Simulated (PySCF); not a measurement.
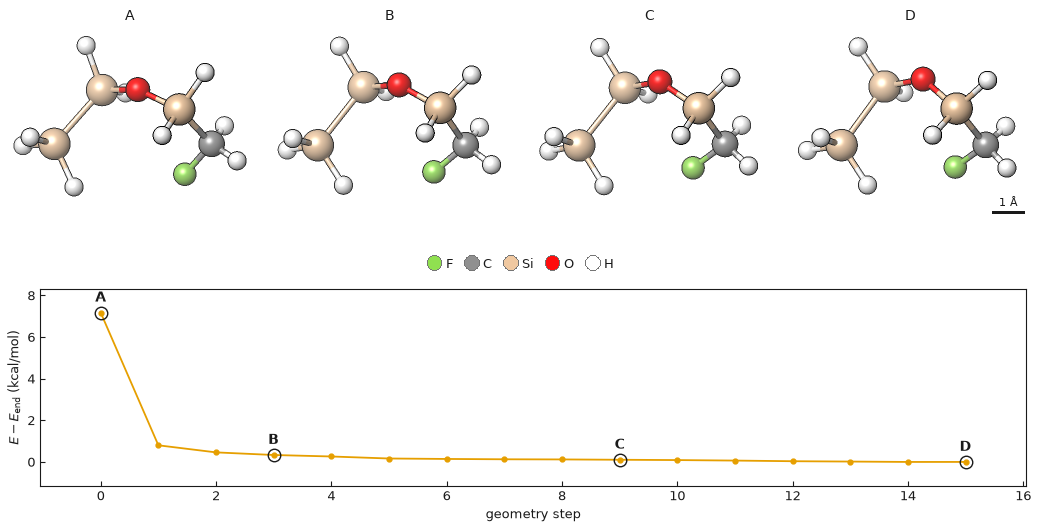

Frames of a relaxation of CH$_{9}$FOSi$_{3}$, marked on the history of the run. A ball-and-stick model, seen at a tilt.

The start comes from GFN2-xTB. Its atoms were then displaced at random by about 0.01 Å.

Method: PBE0-D3(BJ)/def2-SVP geometry optimisation, gas phase in PySCF. 

Question: Describe the path.

Answer: The largest move after the best rigid fit is that of an H atom, 0.43 Å. By element the largest moves are H 0.43 Å, F 0.41 Å, O 0.38 Å, Si 0.24 Å, C 0.19 Å. Among the contacts that change: Si–Si 2.299 → 2.349 Å, O–Si 1.635 → 1.672 Å, H–Si 1.461 → 1.497 Å, C–H 1.074 → 1.105 Å. Among the angles between lasting bonds that change: Si–O–Si 152.6° → 138.1°, O–Si–H 99.4° → 107.3°, Si–Si–H 117.1° → 109.9°. Among other motions, groups turn about O–Si by about 30°, O–Si by about 30°. The energy falls by 7.17 kcal/mol in 15 geometry steps. From step 0 to 3: the F atom moves most (0.36 Å), energy −6.84 kcal/mol. From step 3 to 9: the F atom moves most (0.21 Å), energy −0.23 kcal/mol. From step 9 to 15: an H atom moves most (0.31 Å), energy −0.10 kcal/mol.

Run time: the PBE0-D3(BJ)/def2-SVP geometry optimisation behind this (15 atoms in its input) took 2.2 min of wall time on one thread of Arm Neoverse V1, with a peak memory of 0.64 GiB. The host was shared with other jobs.
